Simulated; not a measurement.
# Geometry relaxation, with input and output: BH2ClF

BH2ClF, multiplicity 2, computed with UKS PBE0-D4/cc-pVDZ.

The input holds or restrains some coordinates. It belongs to a series of runs on one base structure; here: pulled along the bonds that form and break, towards end B. Figures and captions count atoms from 1; the log counts them from 0 in places.

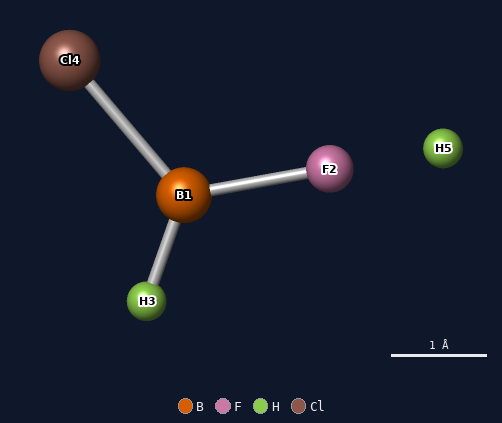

Figure 1. The input geometry (ball-and-stick view, seen on its broad side; atoms are numbered from 1 in the order of the input).

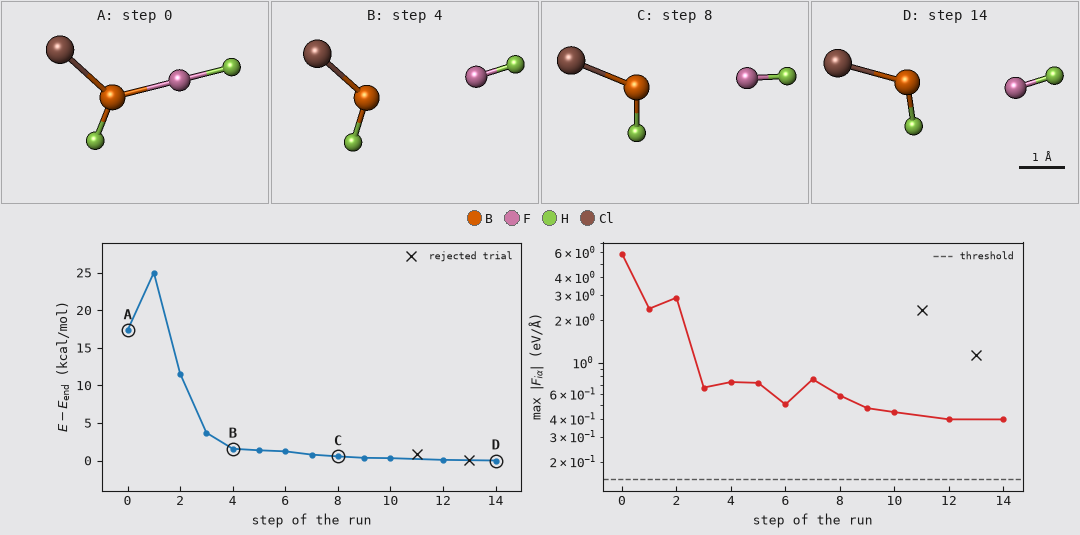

Figure 2. Frames of the restrained relaxation (ball-and-stick view, seen at a tilt) above the curves, on which the letters mark them (the first geometry is step 0 here and step 1 in the log).

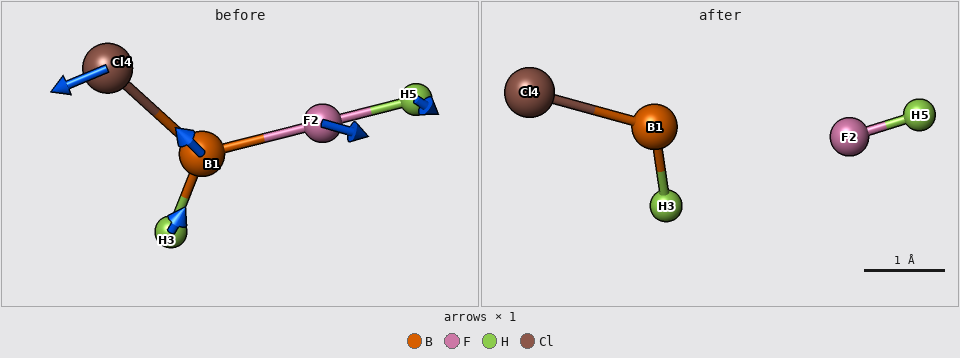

Figure 3. Before (left) and after (right) the restrained relaxation, at one scale (ball-and-stick view, seen at a tilt). The blue arrows give the displacements, at true length. The largest move after the best rigid fit is that of Cl4, 0.79 Å. Largest moves by element: Cl 0.79 Å, F 0.66 Å, B 0.57 Å, H 0.42 Å. Distances before and after: B1–F2 1.570 → 2.534 Å, F2–H5 1.220 → 0.924 Å, B1–Cl4 1.860 → 1.743 Å, B1–H3 1.190 → 1.206 Å. New bonds form: F2–H5 (1.22 → 0.92 Å). Bonds break: B1–F2 (1.57 → 2.53 Å). After 14 geometry steps the energy has fallen by 17.3 kcal/mol. The largest force component goes from 5.9 to 0.4 eV/Å. The line search rejected the trial steps at points 11, 13 (counted from 0) and went back. (Atoms are counted from 1 in the order of the input.)

These pictures come from the run below.

### The input
```yaml
crystal:
  periodic: [false, false, false]
  atoms:
    - { symbol: B, position_ang: [0.0, 0.0, 0.0] }
    - { symbol: F, position_ang: [0.0, 0.0, 1.57] }
    - { symbol: H, position_ang: [1.0305, 0.0, -0.595] }
    - { symbol: Cl, position_ang: [-1.6108, 0.0, -0.93] }
    - { symbol: H, position_ang: [0.0, 0.0, 2.79] }
magnetization:
  spin_polarized: true
  initial_magnetization: 1
basis:
  gaussian: { orbitals: cc-pVDZ }
hamiltonian:
  xc: pbe0
  dispersion: d4
relax:
  f_tol: 0.15
  max_steps: 25
  restrain:
    - { distance: [1, 4], at: 0.92, k: 30.0 }
    - { distance: [0, 1], at: 2.52, k: 30.0 }
```

Command:
```bash
dft run input.yaml --threads 1 --pin off --max-ram 2048MiB --backend cpu --events-out ev --progress --plain --runs-dir out
```

### What the program printed
```
The last accepted step is kept in [file] (removed where the run ends without a failure and the disk answers)
Engine: dft, x86_64-unknown-linux-gnu
Functional definition: PBE0
  parameter a = 0.25
  parameter kappa = 0.804
  parameter beta = 0.06672455060314922
  exchange = (1 - a)*pbe_x(kappa = kappa, mu = beta*pi^2/3) + a*exact_x
  correlation = pbe_c(beta = beta)
604 factors; integrals over basis functions are off by at most 3.5e-4 eV
mean field evaluation 1: about -15937.5807 eV, gradient 1.3e1 eV
mean field evaluation 2: about -15937.0895 eV, gradient 2.0e1 eV
mean field evaluation 4: about -15938.2946 eV, gradient 6.6e-1 eV
mean field evaluation 8: about -15938.3260 eV, gradient 3.6e-2 eV
mean field evaluation 16: about -15938.3260 eV, gradient 2.6e-5 eV
mean field -15938.32601078 eV, -585.7226775108 hartree, gradient 2.6e-5 eV, S^2 0.753824; 1 other end points of the search recorded, 0 dependent functions left out
the calculation of the forces begins
reference -15938.32603471 eV, -585.7226783904 hartree; 17, 16 occupied and 39, 40 virtual orbitals, 604 factors
relax step   1: F+E_penalty+E_count = -15938.37521700 eV  Δ(F+E_penalty+E_count) = +0.000e0 eV  max|allowed force component| = 5.861e0 eV/Å  E_restraint = 14.88750000 eV  max|allowed force component, restraints' pulls added| = 3.164e1 eV/Å  Δτ_max = 0.0000 Å  (39 SCF iters, accepted)
  distance F 1 - H 4 = 1.2200 Å
  distance B 0 - F 1 = 1.5700 Å
these checks for a lower state are left out or cut short: starts, cluster_reference, orbital_swaps, neighbouring_geometries, increment
604 factors; integrals over basis functions are off by at most 5.7e-4 eV
mean field -15937.99093919 eV, -585.7103638568 hartree, gradient 1.1e-5 eV, S^2 0.760202; 0 other end points of the search recorded, 0 dependent functions left out
[... from here on the field's lines of each further geometry are left out, up to the last ...]
relax step   2: F+E_penalty+E_count = -15938.04197718 eV  Δ(F+E_penalty+E_count) = +3.332e-1 eV  max|allowed force component| = 2.401e0 eV/Å  E_restraint = 5.82287561 eV  max|allowed force component, restraints' pulls added| = 2.604e1 eV/Å  Δτ_max = 0.1939 Å  (40 SCF iters, accepted)
relax step   3: F+E_penalty+E_count = -15938.62499493 eV  Δ(F+E_penalty+E_count) = -5.830e-1 eV  max|allowed force component| = 2.870e0 eV/Å  E_restraint = 1.09087683 eV  max|allowed force component, restraints' pulls added| = 7.717e0 eV/Å  Δτ_max = 0.1949 Å  (38 SCF iters, accepted)
relax step   4: F+E_penalty+E_count = -15938.96624325 eV  Δ(F+E_penalty+E_count) = -3.412e-1 eV  max|allowed force component| = 6.662e-1 eV/Å  E_restraint = 0.00178249 eV  max|allowed force component, restraints' pulls added| = 7.804e-1 eV/Å  Δτ_max = 0.1949 Å  (35 SCF iters, accepted)
relax step   5: F+E_penalty+E_count = -15939.05866829 eV  Δ(F+E_penalty+E_count) = -9.243e-2 eV  max|allowed force component| = 7.288e-1 eV/Å  E_restraint = 0.00854515 eV  max|allowed force component, restraints' pulls added| = 6.266e-1 eV/Å  Δτ_max = 0.1387 Å  (32 SCF iters, accepted)
relax step   6: F+E_penalty+E_count = -15939.06753533 eV  Δ(F+E_penalty+E_count) = -8.867e-3 eV  max|allowed force component| = 7.192e-1 eV/Å  E_restraint = 0.00725219 eV  max|allowed force component, restraints' pulls added| = 6.566e-1 eV/Å  Δτ_max = 0.1270 Å  (32 SCF iters, accepted)
relax step   7: F+E_penalty+E_count = -15939.07360935 eV  Δ(F+E_penalty+E_count) = -6.074e-3 eV  max|allowed force component| = 5.064e-1 eV/Å  E_restraint = 0.00652036 eV  max|allowed force component, restraints' pulls added| = 2.237e-1 eV/Å  Δτ_max = 0.0391 Å  (34 SCF iters, accepted)
relax step   8: F+E_penalty+E_count = -15939.09245555 eV  Δ(F+E_penalty+E_count) = -1.885e-2 eV  max|allowed force component| = 7.627e-1 eV/Å  E_restraint = 0.01782931 eV  max|allowed force component, restraints' pulls added| = 1.013e0 eV/Å  Δτ_max = 0.1924 Å  (31 SCF iters, accepted)
relax step   9: F+E_penalty+E_count = -15939.10271934 eV  Δ(F+E_penalty+E_count) = -1.026e-2 eV  max|allowed force component| = 5.855e-1 eV/Å  E_restraint = 0.01114148 eV  max|allowed force component, restraints' pulls added| = 4.321e-1 eV/Å  Δτ_max = 0.1113 Å  (34 SCF iters, accepted)
relax step  10: F+E_penalty+E_count = -15939.11103646 eV  Δ(F+E_penalty+E_count) = -8.317e-3 eV  max|allowed force component| = 4.769e-1 eV/Å  E_restraint = 0.00494744 eV  max|allowed force component, restraints' pulls added| = 5.820e-1 eV/Å  Δτ_max = 0.0748 Å  (33 SCF iters, accepted)
relax step  11: F+E_penalty+E_count = -15939.11290148 eV  Δ(F+E_penalty+E_count) = -1.865e-3 eV  max|allowed force component| = 4.469e-1 eV/Å  E_restraint = 0.00409767 eV  max|allowed force component, restraints' pulls added| = 5.664e-1 eV/Å  Δτ_max = 0.0214 Å  (35 SCF iters, accepted)
relax step  12: F+E_penalty+E_count = -15939.08966802 eV  Δ(F+E_penalty+E_count) = +2.323e-2 eV  max|allowed force component| = 2.337e0 eV/Å  E_restraint = 0.03848548 eV  max|allowed force component, restraints' pulls added| = 3.313e0 eV/Å  Δτ_max = 0.1961 Å  (39 SCF iters, rejected (line search))
relax step  13: F+E_penalty+E_count = -15939.12286159 eV  Δ(F+E_penalty+E_count) = -9.960e-3 eV  max|allowed force component| = 3.975e-1 eV/Å  E_restraint = 0.00268200 eV  max|allowed force component, restraints' pulls added| = 3.753e-2 eV/Å  Δτ_max = 0.0971 Å  (31 SCF iters, accepted)
relax step  14: F+E_penalty+E_count = -15939.12525642 eV  Δ(F+E_penalty+E_count) = -2.395e-3 eV  max|allowed force component| = 1.130e0 eV/Å  E_restraint = 0.01009752 eV  max|allowed force component, restraints' pulls added| = 1.307e0 eV/Å  Δτ_max = 0.0984 Å  (32 SCF iters, rejected (line search))
the calculation of the forces begins
reference -15939.08243842 eV, -585.7504757139 hartree; 17, 16 occupied and 39, 40 virtual orbitals, 604 factors
relax step  15: F+E_penalty+E_count = -15939.12651785 eV  Δ(F+E_penalty+E_count) = -3.656e-3 eV  max|allowed force component| = 3.970e-1 eV/Å  E_restraint = 0.00298940 eV  max|allowed force component, restraints' pulls added| = 1.005e-1 eV/Å  Δτ_max = 0.0480 Å  (34 SCF iters, accepted)
  distance F 1 - H 4 = 0.9241 Å
  distance B 0 - F 1 = 2.5335 Å
604 factors; integrals over basis functions are off by at most 9.4e-4 eV
mean field -15939.08241563 eV, -585.7504748764 hartree, gradient 1.6e-5 eV, S^2 0.752412; 1 other end points of the search recorded, 0 dependent functions left out
the calculation of the forces begins
reference -15939.08243842 eV, -585.7504757139 hartree; 17, 16 occupied and 39, 40 virtual orbitals, 604 factors
Total energy: -15939.12654064 eV, -585.7520964406 hartree
Atom 0 at    -0.470850    -0.000000    -0.277573 Å, force    -0.107713    -0.000000    -0.397003 eV/Å
Atom 1 at     0.320054    -0.000000     2.129317 Å, force     0.157600    -0.000000     0.349514 eV/Å
Atom 2 at     0.734881     0.000000    -0.307625 Å, force    -0.037418     0.000000     0.013814 eV/Å
Atom 3 at    -1.390693     0.000000    -1.757783 Å, force     0.008486     0.000000     0.011364 eV/Å
Atom 4 at     0.226307     0.000000     3.048663 Å, force    -0.020955     0.000000     0.022310 eV/Å
Dipole moment:     0.115037     0.000000     0.483904 e Å
```

### Trajectory as extended XYZ (Å, eV, eV/Å), 15 frames, from step=1 to step=15
```
5
Properties=species:S:1:pos:R:3:forces:R:3 step=1 energy=-15938.37522
B     0.0000    0.0000    0.0000   -2.2246   0.0000   1.1016
F     0.0000    0.0000    1.5700   -0.1936   0.0000  -5.8606
H     1.0305    0.0000   -0.5950    0.1927   0.0000   0.0169
Cl   -1.6108    0.0000   -0.9300    2.1854   0.0000   1.4629
H     0.0000    0.0000    2.7900    0.0402   0.0000   3.2793
5
Properties=species:S:1:pos:R:3:forces:R:3 step=2 energy=-15938.04198
B    -0.0098    0.0000   -0.1657   -1.5302   0.0000  -0.2827
F    -0.0173    0.0000    1.7631    0.0531   0.0000   2.4008
H     1.0566    0.0000   -0.6829    0.2624   0.0000  -0.5037
Cl   -1.6095    0.0000   -0.9591    1.2401   0.0000   0.3256
H    -0.0003    0.0000    2.8796   -0.0254   0.0000  -1.9399
5
Properties=species:S:1:pos:R:3:forces:R:3 step=3 energy=-15938.62500
B    -0.0223    0.0000   -0.2941   -0.7063   0.0000   0.3188
F    -0.0178    0.0000    1.9580   -0.0264   0.0000  -1.5756
H     1.0689    0.0000   -0.7060    0.6585   0.0000  -1.0537
Cl   -1.6078    0.0000   -0.9695    0.0292   0.0000  -0.5598
H    -0.0014    0.0000    2.8466    0.0449   0.0000   2.8704
5
Properties=species:S:1:pos:R:3:forces:R:3 step=4 energy=-15938.96624
B    -0.0424    0.0000   -0.3839   -0.0312   0.0000   0.5512
F     0.0098    0.0000    2.1254    0.0273   0.0000  -0.1071
H     1.0560    0.0000   -0.8438    0.1117   0.0000  -0.6378
Cl   -1.6028    0.0000   -1.1041   -0.0991   0.0000  -0.4724
H    -0.0009    0.0000    3.0415   -0.0087   0.0000   0.6662
5
Properties=species:S:1:pos:R:3:forces:R:3 step=5 energy=-15939.05867
B    -0.0870    0.0000   -0.3527   -0.0547   0.0000  -0.1180
F     0.0758    0.0000    2.1829    0.0149   0.0000   0.7288
H     1.0022    0.0000   -0.8667    0.0007   0.0000  -0.1784
Cl   -1.5765    0.0000   -1.2403    0.0103   0.0000  -0.1538
H     0.0052    0.0000    3.1119    0.0287   0.0000  -0.2786
5
Properties=species:S:1:pos:R:3:forces:R:3 step=6 energy=-15939.06754
B    -0.1380    0.0000   -0.3232   -0.2200   0.0000  -0.6241
F     0.0385    0.0000    2.2091    0.0736   0.0000   0.7192
H     0.9616    0.0000   -0.8264    0.0289   0.0000   0.0818
Cl   -1.5448    0.0000   -1.3633    0.1355   0.0000   0.1250
H     0.1025    0.0000    3.1388   -0.0181   0.0000  -0.3018
5
Properties=species:S:1:pos:R:3:forces:R:3 step=7 energy=-15939.07361
B    -0.1643    0.0000   -0.3225   -0.0555   0.0000  -0.5064
F     0.0511    0.0000    2.2089    0.0517   0.0000   0.2742
H     0.9528    0.0000   -0.7883   -0.0094   0.0000   0.0838
Cl   -1.5377    0.0000   -1.3934   -0.0011   0.0000   0.0052
H     0.1178    0.0000    3.1303    0.0143   0.0000   0.1432
5
Properties=species:S:1:pos:R:3:forces:R:3 step=8 energy=-15939.09246
B    -0.2912    0.0000   -0.3121    0.0146   0.0000  -0.7627
F     0.1007    0.0000    2.2121    0.0499   0.0000   0.0173
H     0.8994    0.0000   -0.6062   -0.4015   0.0000   0.1455
Cl   -1.5067    0.0000   -1.5833    0.2913   0.0000   0.2634
H     0.2176    0.0000    3.1244    0.0458   0.0000   0.3365
5
Properties=species:S:1:pos:R:3:forces:R:3 step=9 energy=-15939.10272
B    -0.3512    0.0000   -0.3090    0.1349   0.0000  -0.5855
F     0.0938    0.0000    2.1988    0.0919   0.0000   0.3072
H     0.8597    0.0000   -0.5022   -0.4321   0.0000   0.0750
Cl   -1.4719    0.0000   -1.6549    0.1959   0.0000   0.1565
H     0.2893    0.0000    3.1023    0.0093   0.0000   0.0469
5
Properties=species:S:1:pos:R:3:forces:R:3 step=10 energy=-15939.11104
B    -0.3895    0.0000   -0.2996    0.0179   0.0000  -0.4769
F     0.1654    0.0000    2.1771    0.0785   0.0000  -0.0122
H     0.8180    0.0000   -0.4429   -0.2213   0.0000   0.0538
Cl   -1.4460    0.0000   -1.6894    0.0858   0.0000   0.0623
H     0.2718    0.0000    3.0896    0.0390   0.0000   0.3730
5
Properties=species:S:1:pos:R:3:forces:R:3 step=11 energy=-15939.11290
B    -0.4007    0.0000   -0.2974    0.0061   0.0000  -0.4469
F     0.1814    0.0000    2.1714    0.0883   0.0000  -0.0338
H     0.8069    0.0000   -0.4246   -0.1876   0.0000   0.0483
Cl   -1.4381    0.0000   -1.6997    0.0607   0.0000   0.0364
H     0.2702    0.0000    3.0853    0.0325   0.0000   0.3961
5
Properties=species:S:1:pos:R:3:forces:R:3 step=12 energy=-15939.08967 accepted=F
B    -0.4685    0.0000   -0.2798   -0.2134   0.0000  -0.3616
F     0.3710    0.0000    2.1214   -0.2429   0.0000   2.3365
H     0.7316    0.0000   -0.3203    0.0906   0.0000   0.0199
Cl   -1.3972    0.0000   -1.7539   -0.0097   0.0000   0.0012
H     0.1829    0.0000    3.0676    0.3755   0.0000  -1.9960
5
Properties=species:S:1:pos:R:3:forces:R:3 step=13 energy=-15939.12286
B    -0.4467    0.0000   -0.2850   -0.1094   0.0000  -0.3975
F     0.2743    0.0000    2.1432    0.1522   0.0000   0.2637
H     0.7582    0.0000   -0.3495   -0.0356   0.0000   0.0304
Cl   -1.4066    0.0000   -1.7392    0.0113   0.0000   0.0027
H     0.2405    0.0000    3.0655   -0.0185   0.0000   0.1007
5
Properties=species:S:1:pos:R:3:forces:R:3 step=14 energy=-15939.12526 accepted=F
B    -0.4788    0.0000   -0.2729   -0.1417   0.0000  -0.3923
F     0.3698    0.0000    2.1193    0.0113   0.0000   1.1303
H     0.7257    0.0000   -0.2922   -0.0126   0.0000  -0.0028
Cl   -1.3891    0.0000   -1.7600    0.0174   0.0000   0.0285
H     0.1921    0.0000    3.0408    0.1256   0.0000  -0.7638
5
Properties=species:S:1:pos:R:3:forces:R:3 step=15 energy=-15939.12652
B    -0.4708    0.0000   -0.2776   -0.1077   0.0000  -0.3970
F     0.3201    0.0000    2.1293    0.1576   0.0000   0.3495
H     0.7349    0.0000   -0.3076   -0.0374   0.0000   0.0138
Cl   -1.3907    0.0000   -1.7578    0.0085   0.0000   0.0114
H     0.2263    0.0000    3.0487   -0.0210   0.0000   0.0223
```

### Summary

```csv
quantity,value
outcome,converged under the restraints of the input
total energy,−15939.1265 eV
mean-field energy,−15939.0824 eV
⟨S²⟩,0.752
"largest force (length of the vector) at the end, held atoms and coordinates included",0.411 eV/Å
hardware,"1 thread of AMD EPYC (Zen 3), 32 GiB of memory available, shared host"
wall time,32 s
peak memory,0.16 GiB
```
